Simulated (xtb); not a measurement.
## Run report: C₃H₅FSi, frequency calculation (part 1 of 2)

System: C₃H₅FSi, SMILES C=C=C[SiH2]F.
Method: GFN2-xTB (xtb 6.7.1).

The geometry was optimised with GFN2-xTB.

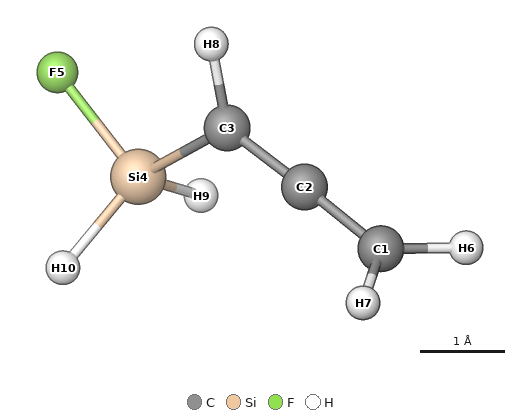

Figure 1. The input geometry (ball-and-stick view, seen at a tilt; atoms are numbered from 1 in the order of the input).

The input (start.xyz)
```
10

C      0.41655200     1.14691900     1.90211000
C     -0.15623300     0.41965000     0.99859300
C     -0.69292600    -0.30400800     0.06528500
Si     0.12553200    -0.72118800    -1.57346700
F     -0.95957000    -1.62369500    -2.35568300
H      0.29553200     2.21755400     1.92975800
H      1.02633100     0.71274500     2.67760800
H     -1.68622100    -0.70779800     0.22311100
H      0.33561900     0.43744300    -2.43000500
H      1.29536400    -1.57760300    -1.43730900
```

File .CHRG
```
0
```

File .UHF
```
0
```

File detailed.inp
```
$symmetry
   desy=0.05
$end
```

Machine: 1 thread of Intel Xeon @ 2.70GHz, 189 GiB of memory available, shared host.

Launch command:
```bash
xtb --hess --input detailed.inp -- start.xyz > run.log 2> xtb.err
```

Log
```
* xtb version 6.7.1
   ID    Z sym.   atoms
    1    6 C      1-3
    2   14 Si     4
    3    9 F      5
    4    1 H      6-10

           -------------------------------------------------
          |                Calculation Setup                |
           -------------------------------------------------

          program call               : xtb --hess --input detailed.inp -- start.xyz
          coordinate file            : start.xyz
          omp threads                :                     1

           -------------------------------------------------
          |                 G F N 2 - x T B                 |
           -------------------------------------------------

      * Hamiltonian:
        H0-scaling (s, p, d)           1.850000    2.230000    2.230000
        zeta-weighting                 0.500000
      * Dispersion:
        s8                             2.700000
        a1                             0.520000
        a2                             5.000000
        s9                             5.000000
      * Repulsion:
        kExp                           1.500000    1.000000
        rExp                           1.000000
      * Coulomb:
        alpha                          2.000000
        third order                    shell-resolved
        anisotropic                    true
        a3                             3.000000
        a5                             4.000000
        cn-shift                       1.200000
        cn-exp                         4.000000
        max-rad                        5.000000

          ...................................................
          :                      SETUP                      :
          :.................................................:
          :  # basis functions                  31          :
          :  # atomic orbitals                  30          :
          :  # shells                           16          :
          :  # electrons                        28          :
          :  max. iterations                   250          :
          :  Hamiltonian                  GFN2-xTB          :
          :  restarted?                      false          :
          :  GBSA solvation                  false          :
          :  PC potential                    false          :
          :  electronic temp.          300.0000000     K    :
          :  accuracy                    1.0000000          :
          :  -> integral cutoff          0.2500000E+02      :
          :  -> integral neglect         0.1000000E-07      :
          :  -> SCF convergence          0.1000000E-05 Eh   :
          :  -> wf. convergence          0.1000000E-03 e    :
          :  Broyden damping             0.4000000          :
          :  net charge                          0          :
          :  unpaired electrons                  0          :
          ...................................................

 iter      E             dE          RMSdq      gap      omega  full diag
   1    -15.5640146 -0.155640E+02  0.639E+00    4.76       0.0  T
   2    -15.6256002 -0.615856E-01  0.334E+00    4.23       1.0  T
   3    -15.6225562  0.304394E-02  0.245E+00    4.57       1.0  T
   4    -15.6417733 -0.192171E-01  0.105E+00    4.39       1.0  T
   5    -15.6428467 -0.107338E-02  0.578E-01    4.40       1.0  T
   6    -15.6429139 -0.672139E-04  0.175E-01    4.38       1.0  T
   7    -15.6430493 -0.135392E-03  0.603E-02    4.37       1.0  T
   8    -15.6430482  0.105629E-05  0.229E-02    4.37       1.4  T
   9    -15.6430497 -0.144823E-05  0.970E-03    4.37       3.3  T
  10    -15.6430500 -0.323834E-06  0.299E-03    4.37      10.6  T
  11    -15.6430500 -0.106029E-07  0.179E-03    4.37      17.7  T
  12    -15.6430500 -0.826098E-08  0.137E-03    4.37      23.2  T
  13    -15.6430500 -0.834512E-08  0.237E-04    4.37     133.4  T
  14    -15.6430500 -0.202611E-09  0.727E-05    4.37     434.8  T

   *** convergence criteria satisfied after 14 iterations ***

         #    Occupation            Energy/Eh            Energy/eV
      -------------------------------------------------------------
         1        2.0000           -0.8400451             -22.8588
       ...           ...                  ...                  ...
         8        2.0000           -0.4996579             -13.5964
         9        2.0000           -0.4937988             -13.4369
        10        2.0000           -0.4782557             -13.0140
        11        2.0000           -0.4444948             -12.0953
        12        2.0000           -0.4365146             -11.8782
        13        2.0000           -0.3983499             -10.8397
        14        2.0000           -0.3867621             -10.5243 (HOMO)
        15                         -0.2260619              -6.1515 (LUMO)
        16                         -0.1998639              -5.4386
        17                         -0.1822120              -4.9582
        18                         -0.1532806              -4.1710
        19                         -0.1038862              -2.8269
       ...                                ...                  ...
        30                          1.0994711              29.9181
      -------------------------------------------------------------
                  HL-Gap            0.1607003 Eh            4.3729 eV
             Fermi-level           -0.3064120 Eh           -8.3379 eV

 SCC (total)                   0 d,  0 h,  0 min,  0.007 sec
 SCC setup                      ...        0 min,  0.000 sec (  1.268%)
 Dispersion                     ...        0 min,  0.000 sec (  0.594%)
 classical contributions        ...        0 min,  0.000 sec (  0.224%)
 integral evaluation            ...        0 min,  0.001 sec ( 13.824%)
 iterations                     ...        0 min,  0.004 sec ( 53.173%)
 molecular gradient             ...        0 min,  0.002 sec ( 29.540%)
 printout                       ...        0 min,  0.000 sec (  1.240%)

         :::::::::::::::::::::::::::::::::::::::::::::::::::::
         ::                     SUMMARY                     ::
         :::::::::::::::::::::::::::::::::::::::::::::::::::::
         :: total energy             -15.421149664906 Eh    ::
         :: gradient norm              0.000078991606 Eh/a0 ::
         :: HOMO-LUMO gap              4.372877040135 eV    ::
         ::.................................................::
         :: SCC energy               -15.643047755775 Eh    ::
         :: -> isotropic ES            0.028162431977 Eh    ::
         :: -> anisotropic ES          0.000807891670 Eh    ::
         :: -> anisotropic XC          0.009332187628 Eh    ::
         :: -> dispersion             -0.005347443717 Eh    ::
         :: repulsion energy           0.221898090869 Eh    ::
         :: add. restraining           0.000000000000 Eh    ::
         :: total charge               0.000000000000 e     ::
         :::::::::::::::::::::::::::::::::::::::::::::::::::::

           -------------------------------------------------
          |                Numerical Hessian                |
           -------------------------------------------------
step length          :   0.00500
SCC accuracy         :   0.30000
Hessian scale factor :   1.00000
frozen atoms in %    :   0.00000    0
RMS gradient         :   0.00008
estimated CPU  time      0.01 min

writing file <hessian>.

 projected vibrational frequencies (cm⁻¹)
eigval :       -0.00    -0.00    -0.00     0.00     0.00     0.00
eigval :       14.46   119.15   206.26   312.76   370.95   431.83
eigval :      536.30   563.57   721.28   731.67   779.17   812.00
eigval :      828.11   833.52   949.89  1099.88  1257.05  1415.59
eigval :     2073.50  2306.14  2331.42  3009.85  3079.30  3086.44
           -------------------------------------------------
          |                Property Printout                |
           -------------------------------------------------

    * Orbital Energies and Occupations

         #    Occupation            Energy/Eh            Energy/eV
      -------------------------------------------------------------
         1        2.0000           -0.8400455             -22.8588
         2        2.0000           -0.6753957             -18.3785
         3        2.0000           -0.6179887             -16.8163
         4        2.0000           -0.5852227             -15.9247
         5        2.0000           -0.5205109             -14.1638
         6        2.0000           -0.5034826             -13.7005
         7        2.0000           -0.5024889             -13.6734
         8        2.0000           -0.4996582             -13.5964
         9        2.0000           -0.4937986             -13.4369
        10        2.0000           -0.4782555             -13.0140
        11        2.0000           -0.4444949             -12.0953
        12        2.0000           -0.4365150             -11.8782
        13        2.0000           -0.3983497             -10.8396
        14        2.0000           -0.3867621             -10.5243 (HOMO)
        15                         -0.2260619              -6.1515 (LUMO)
        16                         -0.1998641              -5.4386
        17                         -0.1822130              -4.9583
        18                         -0.1532810              -4.1710
        19                         -0.1038867              -2.8269
        20                         -0.0275872              -0.7507
        21                         -0.0134754              -0.3667
        22                          0.1364434               3.7128
        23                          0.2140827               5.8255
        24                          0.3239589               8.8154
        25                          0.3430730               9.3355
       ...                                ...                  ...
        30                          1.0994713              29.9181
      -------------------------------------------------------------
                  HL-Gap            0.1607002 Eh            4.3729 eV
             Fermi-level           -0.3064120 Eh           -8.3379 eV
```
